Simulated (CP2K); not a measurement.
# BHF2 (SMILES FBF) at B3LYP/6-31G(d) (spherical functions)

What is the vertical singlet–triplet gap of BHF2 at B3LYP/6-31G* (spherical functions)? 

Program for the calculation: CP2K 2026.2.

3 further runs of the same task are left out: 1 that didn't finish, 2 set aside as unsound or not needed.

**1. The system as given**

The species is BHF2 (4 atoms), meant as a singlet with charge 0. SMILES: `FBF`. The coordinates come from a PBE0-D4/def2-TZVP relaxation.

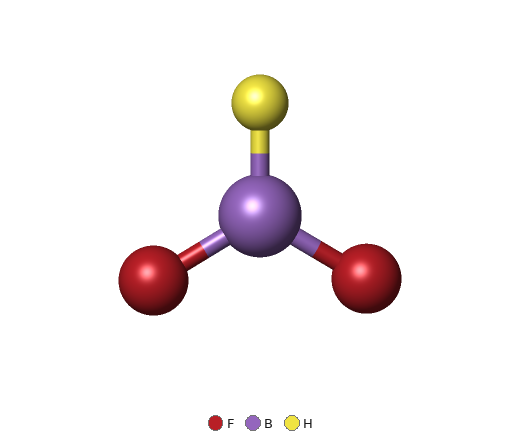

Viewed from a chosen angle; fluorine red, boron purple, hydrogen yellow.

**2. The energy at B3LYP/6-31G(d) (spherical functions)**

calc.inp

```
&GLOBAL
  PROJECT calc
  RUN_TYPE ENERGY
  PRINT_LEVEL MEDIUM
&END GLOBAL
&FORCE_EVAL
  METHOD QUICKSTEP
  &DFT
    BASIS_SET_FILE_NAME ./6_31gs.basis
    POTENTIAL_FILE_NAME POTENTIAL
    &QS
      METHOD GAPW
      EPS_DEFAULT 1.0E-10
    &END QS
    &MGRID
      CUTOFF 280
      REL_CUTOFF 50
      NGRIDS 4
    &END MGRID
    &POISSON
      PERIODIC NONE
      POISSON_SOLVER MULTIPOLE
    &END POISSON
    &SCF
      SCF_GUESS ATOMIC
      EPS_SCF 1.0E-07
      MAX_SCF 100
      ADDED_MOS 5
      &DIAGONALIZATION
        ALGORITHM STANDARD
      &END DIAGONALIZATION
      &MIXING
        METHOD DIRECT_P_MIXING
        ALPHA 0.4
      &END MIXING
    &END SCF
    &XC
      &XC_FUNCTIONAL
        &HYB_GGA_XC_B3LYP
        &END HYB_GGA_XC_B3LYP
      &END XC_FUNCTIONAL
      &HF
        FRACTION 0.2
        &SCREENING
          EPS_SCHWARZ 1.0E-10
        &END SCREENING
        &MEMORY
          MAX_MEMORY 1050
        &END MEMORY
      &END HF
    &END XC
    &PRINT
      &MOMENTS
        PERIODIC F
        REFERENCE COM
        MAX_MOMENT 1
      &END MOMENTS
      &MO ON
        ENERGIES T
        OCCUPATION_NUMBERS T
        NDIGITS 6
        &EACH
          QS_SCF 0
        &END EACH
        ADD_LAST NUMERIC
      &END MO
      &LOWDIN ON
      &END LOWDIN
      &HIRSHFELD OFF
      &END HIRSHFELD
    &END PRINT
  &END DFT
  &SUBSYS
    &CELL
      ABC 9.2 8.5 8.2
      PERIODIC NONE
    &END CELL
    &COORD
      F      5.724850     4.919850     3.569750
      B      4.568650     4.431950     3.956850
      F      3.475150     4.991650     3.492750
      H      4.513550     3.508350     4.707250
    &END COORD
    &KIND F
      BASIS_SET 6-31Gs
      POTENTIAL ALL
      LEBEDEV_GRID 194
      RADIAL_GRID 100
    &END KIND
    &KIND B
      BASIS_SET 6-31Gs
      POTENTIAL ALL
      LEBEDEV_GRID 194
      RADIAL_GRID 100
    &END KIND
    &KIND H
      BASIS_SET 6-31Gs
      POTENTIAL ALL
      LEBEDEV_GRID 194
      RADIAL_GRID 100
    &END KIND
  &END SUBSYS
&END FORCE_EVAL
```

Command:

```bash
$ OMP_NUM_THREADS=1 cp2k.psmp -i calc.inp > calc.out 2>&1
```

Output:

```text
CP2K| version string:                                       CP2K version 2026.2
[...]
 GLOBAL| Method name                                                        CP2K
[...]
 GLOBAL| Run type                                                         ENERGY
[...]
 DFT| Spin restricted Kohn-Sham (RKS) calculation                            RKS
 DFT| Multiplicity                                                             1
[...]
 DFT| Charge                                                                   0
[...]
 FUNCTIONAL| HYB_GGA_XC_B3LYP:
[...]
 QS| Method:                                                                GAPW
[...]
 QS| Density cutoff [a.u.]:                                                140.0
[...]
 QS| Relative density cutoff [a.u.]:                                        25.0
[...]
                             - Atoms:                                          4
[...]
                             - Spherical basis functions:                     44
[...]
 Number of electrons:                                                         24
[...]
     1 P_Mix/Diag. 0.40E+00    1.7     0.82593934      -225.4678279119 -2.25E+02
[...]
    13 DIIS/Diag.  0.94E-07    0.8     0.00000002      -225.2432801292 -8.53E-14
  *** SCF run converged in    13 steps ***
[...]
  Overlap energy of the core charge distribution:               0.00001727777815
  Self energy of the core charge distribution:               -226.78959113727268
  Core Hamiltonian energy:                                    -15.12086283361466
  Hartree energy:                                              47.37887867038787
  Exchange-correlation energy:                                 -7.05511981042078
  Hartree-Fock Exchange energy:                                -4.89199217255497
[...]
                     Mulliken Population Analysis
 #  Atom  Element  Kind  Atomic population                           Net charge
       1     F        1          9.227244                             -0.227244
       2     B        2          4.475830                              0.524170
       3     F        1          9.227166                             -0.227166
       4     H        3          1.069760                             -0.069760
 # Total charge                             24.000000                 -0.000000
[...]
  Dipole moment [Debye]
    X= -0.3137583E-01 Y= -0.5173091E+00 Z=  0.4208901E+00  Total=      0.6676388
 ENERGY| Total FORCE_EVAL ( QS ) energy [hartree]           -225.243280129216629
[...]
```

Wall time 13 s (1 thread of Arm Neoverse V1, shared host); peak memory 0.44 GiB.

**3. The triplet at the same level**

run.inp

```
&GLOBAL
    PROJECT_NAME run
    RUN_TYPE ENERGY
    PRINT_LEVEL MEDIUM
&END

&FORCE_EVAL
    METHOD QS
    &DFT
        BASIS_SET_FILE_NAME ./6_31gs.basis
        POTENTIAL_FILE_NAME POTENTIAL
        CHARGE 0
        MULTIPLICITY 3
        SPIN_POLARIZED T
        # Quickstep
        &QS
            METHOD GAPW
            EPS_DEFAULT 1.0E-10
        &END
        &MGRID
            CUTOFF 280
            REL_CUTOFF 50
            NGRIDS 4
        &END
        # isolated system
        &POISSON
            PERIODIC NONE
            POISSON_SOLVER MULTIPOLE
        &END
        # SCF settings
        &SCF
            SCF_GUESS ATOMIC
            EPS_SCF 1.0E-06
            MAX_SCF 40
            &OT ON
                MINIMIZER DIIS
                PRECONDITIONER FULL_ALL
            &END
            &OUTER_SCF
                EPS_SCF 1.0E-06
                MAX_SCF 8
            &END
        &END
        # functional
        &XC
            &XC_FUNCTIONAL
                &HYB_GGA_XC_B3LYP
                &END
            &END
            &HF
                FRACTION 0.2
                &SCREENING
                    EPS_SCHWARZ 1.0E-10
                    SCREEN_ON_INITIAL_P F
                &END
                &INTERACTION_POTENTIAL
                    POTENTIAL_TYPE COULOMB
                &END
                &MEMORY
                    MAX_MEMORY 1050
                &END
            &END
        &END
        # extra output
        &PRINT
            &MOMENTS
                PERIODIC F
                REFERENCE COM
                MAX_MOMENT 1
            &END
            &MO_CUBES
                NLUMO 1
                NHOMO -1
                WRITE_CUBE F
            &END
            &LOWDIN ON
            &END
            &HIRSHFELD OFF
            &END
        &END
    &END
    &SUBSYS
        &CELL
            ABC [angstrom] 9.2 8.5 8.2
            PERIODIC NONE
        &END
        &COORD
            SCALED T
            F    0.62226630   0.57880588   0.43533537
            B    0.49659239   0.52140588   0.48254268
            F    0.37773370   0.58725294   0.42594512
            H    0.49060326   0.41274706   0.57405488
        &END
        &KIND F
            BASIS_SET 6-31Gs
            POTENTIAL ALL
            LEBEDEV_GRID 194
            RADIAL_GRID 100
        &END
        &KIND B
            BASIS_SET 6-31Gs
            POTENTIAL ALL
            LEBEDEV_GRID 194
            RADIAL_GRID 100
        &END
        &KIND H
            BASIS_SET 6-31Gs
            POTENTIAL ALL
            LEBEDEV_GRID 194
            RADIAL_GRID 100
        &END
    &END
&END
```

Command:

```bash
$ OMP_NUM_THREADS=1 cp2k.psmp -i run.inp -o run.out
```

Output:

```text
CP2K| version string:                                       CP2K version 2026.2
[...]
 GLOBAL| Method name                                                        CP2K
[...]
 GLOBAL| Run type                                                         ENERGY
[...]
 DFT| Spin unrestricted (spin-polarized) Kohn-Sham calculation               UKS
 DFT| Multiplicity                                                             3
[...]
 DFT| Charge                                                                   0
[...]
 FUNCTIONAL| HYB_GGA_XC_B3LYP:
[...]
 QS| Method:                                                                GAPW
[...]
 QS| Density cutoff [a.u.]:                                                140.0
[...]
 QS| Relative density cutoff [a.u.]:                                        25.0
[...]
                             - Atoms:                                          4
[...]
                             - Spherical basis functions:                     44
[...]
 Number of electrons:                                                         13
[...]
     1 OT DIIS     0.15E+00    2.3     0.27454762      -213.6972075688 -2.14E+02
[...]
    24 OT DIIS     0.15E+00    1.5     0.00000053      -224.9449440172 -6.04E-10
  *** SCF run converged in    24 steps ***
[...]
  Overlap energy of the core charge distribution:               0.00001727778851
  Self energy of the core charge distribution:               -226.78959113727268
  Core Hamiltonian energy:                                    -14.96590523766590
  Hartree energy:                                              47.42623870760540
  Exchange-correlation energy:                                 -7.01291015632423
  Hartree-Fock Exchange energy:                                -4.87212604399213
[...]
                     Mulliken Population Analysis
 #  Atom  Element  Kind  Atomic population (alpha,beta) Net charge  Spin moment
       1     F        1         4.708288     4.436797    -0.145085     0.271491
       2     B        2         2.970117     1.978215     0.051668     0.991903
       3     F        1         4.708219     4.436796    -0.145015     0.271422
       4     H        3         0.613376     0.148193     0.238431     0.465184
 # Total charge and spin       13.000000    11.000000    -0.000000     2.000000
[...]
  Dipole moment [Debye]
    X= -0.7744629E-01 Y= -0.1289778E+01 Z=  0.1050247E+01  Total=      1.6650955
[...]
 HOMO - LUMO gap [eV] :    2.646069
 ENERGY| Total FORCE_EVAL ( QS ) energy [hartree]           -224.944944017161873
[...]
```

Wall time 1.7 min (1 thread of Arm Neoverse V1, shared host); peak memory 0.53 GiB.

**4. What came out**

At B3LYP/6-31G* (spherical functions):

```
                                        quantity          value
                           singlet: total energy  -225.24328 Eh
                          singlet: dipole moment         0.67 D
                            singlet: HOMO energy      -10.23 eV
                            singlet: LUMO energy        0.10 eV
                          singlet: HOMO–LUMO gap       10.33 eV
                           triplet: total energy  -224.94494 Eh
                          triplet: dipole moment         1.67 D
     triplet: HOMO energy (highest over α and β)       -2.35 eV
                                   triplet: ⟨S²⟩          2.004
vertical energy of the triplet above the singlet       8.118 eV
```

In words: At this shape the triplet lies 8.12 eV (783 kJ/mol) above the singlet.
